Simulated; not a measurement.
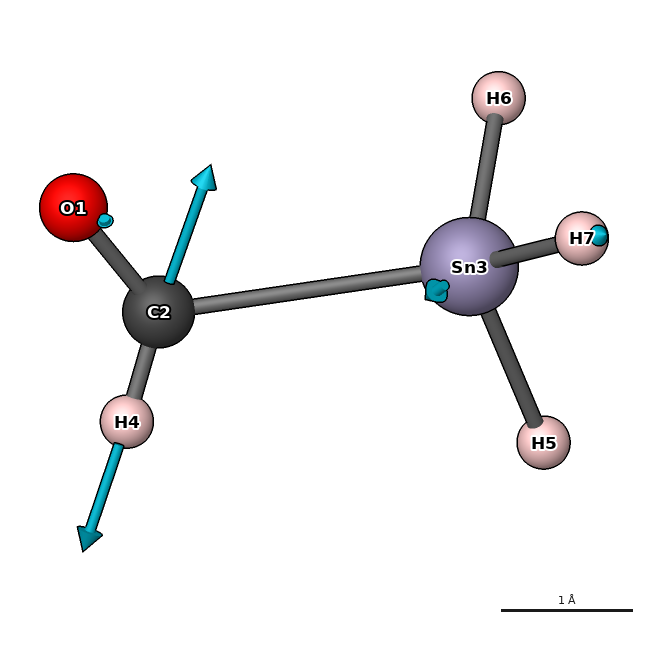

Arrows show the forces on the atoms, 0.07 Å of arrow for 1 eV/Å; forces under a tenth of the largest aren't drawn. Level of theory: revPBE-D4/def2-TZVPP.

On which atom is the force largest, and how large is it?

On C2: 14.64 eV/Å.

Along which bond is the force strongest?

C2–H4, now 0.890 Å: the forces push its atoms apart, so a first step downhill lengthens it.

List the force components in the frame of the picture (x right, y up, z towards the viewer), in eV/Å.

| atom | Fx | Fy | Fz |
| --- | --- | --- | --- |
| O1 | 0.32 | −1.01 | −1.38 |
| C2 | 4.63 | 13.06 | 4.73 |
| Sn3 | −2.25 | −1.69 | −3.06 |
| H4 | −4.03 | −11.93 | −2.84 |
| H5 | −0.13 | 0.42 | 0.62 |
| H6 | 0.10 | 0.90 | −0.52 |
| H7 | 1.37 | 0.24 | 2.45 |

Cost: the revPBE-D4/def2-TZVPP run behind this (7 atoms in its input) needed 1.1 s of wall time on 4 threads (processor not recorded). The program was a development build.
